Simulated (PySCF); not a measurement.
## Excited-state calculation, with input and output: C5H8Si

- system: C5H8Si, SMILES CC1=CC=C[SiH2]1
- method: TDDFT PBE0/def2-SVPD, vertical, gas phase, core orbitals frozen in the response (PySCF 2.14.0)

The geometry comes from this level: GFN2-xTB.

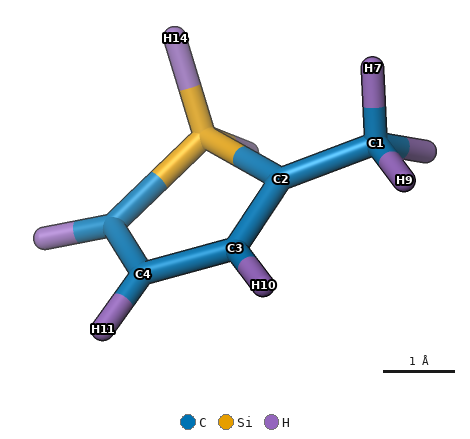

Figure 1. The structure (stick view, seen at a tilt; atoms are numbered from 1 in the order of the input). Bond lengths as drawn: C–C 1.34 to 1.49 Å, C–H 1.08 to 1.09 Å, C–Si 1.88 to 1.90 Å and H–Si 1.46 Å.

## Results in brief

- outcome: converged
- total energy: −484.215035 hartree
- HOMO: −6.39 eV
- LUMO: −1.34 eV
- dipole moment: 0.45 D
- mean polarisability: 82.70 a.u.
- lowest singlet excitation: 4.19 eV
- hardware: 1 CPU thread, shared host
- wall time: 24 s
- peak memory: 0.77 GiB

## The input
```
{"job": {"kind": "uv", "xc": "PBE0", "basis": "def2-SVPD", "nstates": 6, "ntriplets": 2}, "charge": 0, "multiplicity": 1}
C      2.081759    -0.265687     0.060285
C      0.598065    -0.144082     0.027824
C     -0.253577    -1.164922     0.201951
C     -1.671755    -0.847533     0.135999
C     -1.987447     0.433450    -0.091935
Si    -0.405135     1.440415    -0.258918
H      2.495404     0.370617     0.842654
H      2.508281     0.065024    -0.886702
H      2.393771    -1.293172     0.244264
H      0.059498    -2.184624     0.384094
H     -2.399465    -1.636716     0.270202
H     -3.006780     0.775067    -0.159503
H     -0.198567     2.014947    -1.589799
H     -0.214730     2.436744     0.797418
```

The first line tells a small driver script what to run in PySCF; the rest is the geometry in Å.

Command:
```bash
OMP_NUM_THREADS=1 python <driver script> task.json out
```

## The program's output
```
coarse grid: 12016 points
cycle   1  E = -484.1027135626  dE =  6.761e-01  |g| = 3.997e-01  |ddm| = 6.413e+00
cycle   2  E = -484.0863667506  dE =  1.635e-02  |g| = 4.657e-01  |ddm| = 1.596e+00
cycle   3  E = -484.1487333174  dE = -6.237e-02  |g| = 3.892e-02  |ddm| = 8.855e-01
cycle   4  E = -484.1489276559  dE = -1.943e-04  |g| = 2.925e-02  |ddm| = 1.172e-01
cycle   5  E = -484.1491309860  dE = -2.033e-04  |g| = 7.985e-03  |ddm| = 6.694e-02
cycle   6  E = -484.1491487620  dE = -1.778e-05  |g| = 1.811e-03  |ddm| = 2.335e-02
cycle   7  E = -484.1491495943  dE = -8.323e-07  |g| = 1.802e-04  |ddm| = 4.048e-03
final grid: 110944 points
cycle   8  E = -484.2150231952  dE = -2.354e-05  |g| = 6.539e-03  |ddm| = 1.096e-01
cycle   9  E = -484.2150185732  dE =  4.622e-06  |g| = 7.654e-03  |ddm| = 2.424e-02
cycle  10  E = -484.2150352825  dE = -1.671e-05  |g| = 8.473e-04  |ddm| = 1.391e-02
cycle  11  E = -484.2150354691  dE = -1.867e-07  |g| = 2.347e-04  |ddm| = 1.919e-03
cycle  12  E = -484.2150354832  dE = -1.409e-08  |g| = 7.083e-05  |ddm| = 6.164e-04
cycle  13  E = -484.2150354845  dE = -1.318e-09  |g| = 1.690e-05  |ddm| = 1.778e-04
cycle  14  E = -484.2150354846  dE = -7.594e-11  |g| = 4.188e-06  |ddm| = 4.277e-05
```

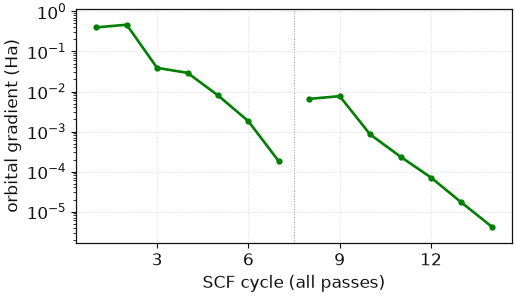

Figure 2. Convergence of the self-consistent field: orbital gradient against the SCF cycle. The dotted line marks the change from a coarse to the final integration grid. The first 7 cycles use a coarse grid, the final grid takes over at cycle 8, and the field converges after 14 cycles in all.

```
converged SCF energy = -484.2150354846

Static polarisability (au): isotropic 82.698, principal 59.549 92.733 95.813

Singlet excitations
state   eV       nm        f      main configurations
  1   4.1854    296.2   0.07652   H->L 0.98
  2   5.4222    228.7   0.00021   H-1->L 0.99
  3   5.7039    217.4   0.00141   H->L+1 0.96
  4   5.9983    206.7   0.00235   H->L+2 0.93
  5   6.1572    201.4   0.00273   H-3->L 0.96
  6   6.4855    191.2   0.02518   H-2->L 0.63, H->L+6 0.36

Triplet excitations (Tamm-Dancoff, eV): 2.5119 4.7888
```

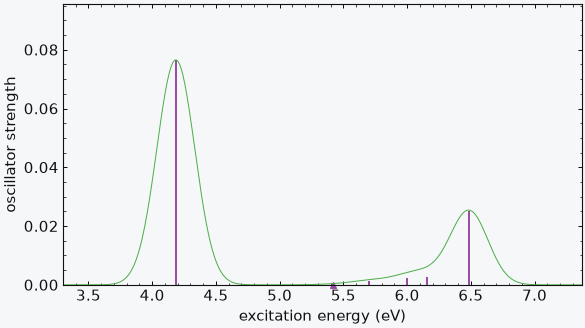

Figure 3. Computed excitations as sticks (degenerate states added up, dark ones marked on the axis), with a Gaussian envelope of 0.35 eV full width at half maximum, scaled to the tallest. Of the 6 states the lowest lies at 4.19 eV (f = 0.077); the strongest line is at 4.19 eV, or 296 nm (f = 0.077).

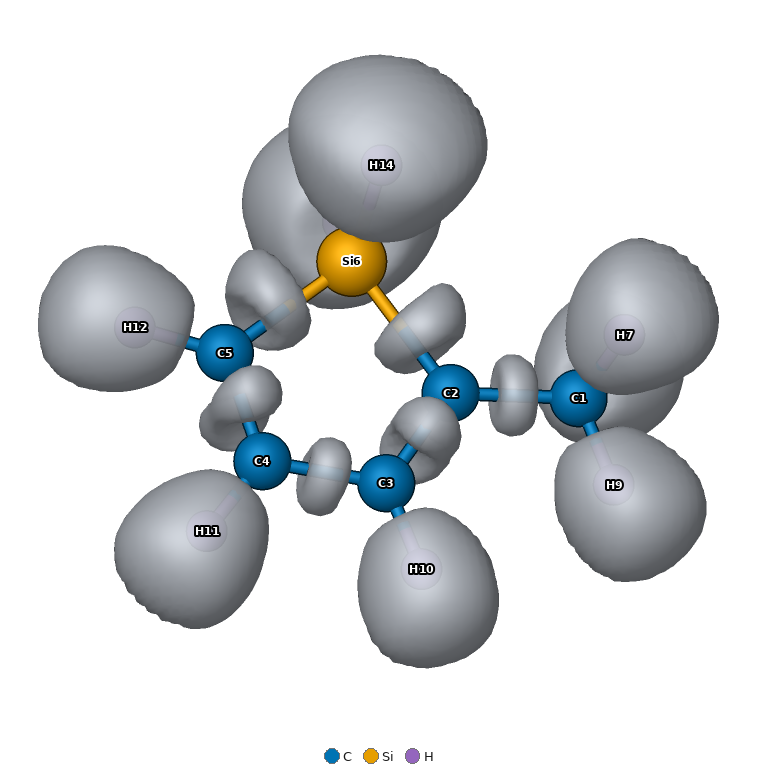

Figure 4. Isosurface of the electron localisation function at 0.8 (grey), seen at a tilt. Only the valence region is drawn (cores and ρ < 0.01 e/Å³ removed). Profiles from the grid: C–C (1.34 Å): the ELF peaks at about 0.95 between the atoms; a multiple bond by its length, whose ELF region spreads away from the axis. C–Si (1.88 Å): the ELF peaks at about 0.95 between the atoms, which marks a shared electron pair.

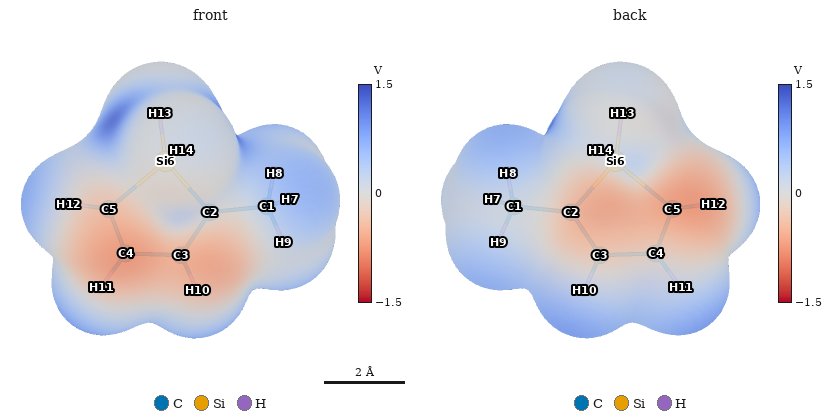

Figure 5. The electrostatic potential painted on the density surface at 0.002 e/bohr³, seen at a tilt and from behind; red is negative and blue positive. Its dipole moment is 0.45 D.

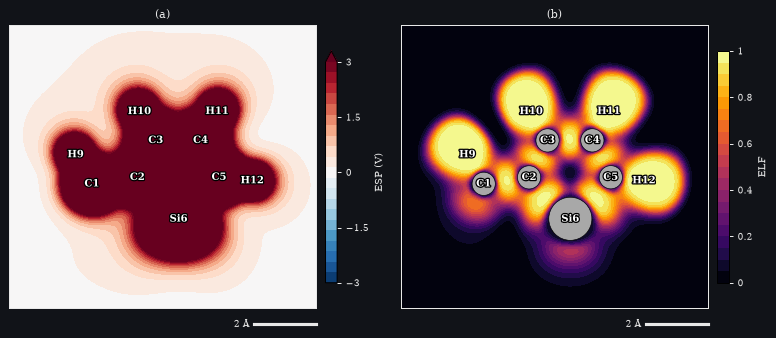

Figure 6. (a) molecular electrostatic potential; (b) electron localisation function on the plane of atoms C2, C3 and C4. Grey discs, where drawn, cover atomic cores. The section cuts through C, Si and H sites. C–C (1.34 Å): the ELF peaks at about 0.95 between the atoms (a multiple bond by its length, whose ELF region spreads away from the axis). C–Si (1.88 Å): the ELF peaks at about 0.95 between the atoms, which marks a covalent bond. C–C (1.45 Å): the ELF peaks at about 0.95 between the atoms (a shared electron pair). The potential has no marked negative region in this plane.

Hardware used: one thread of Arm Neoverse V1. The machine was shared with other jobs.
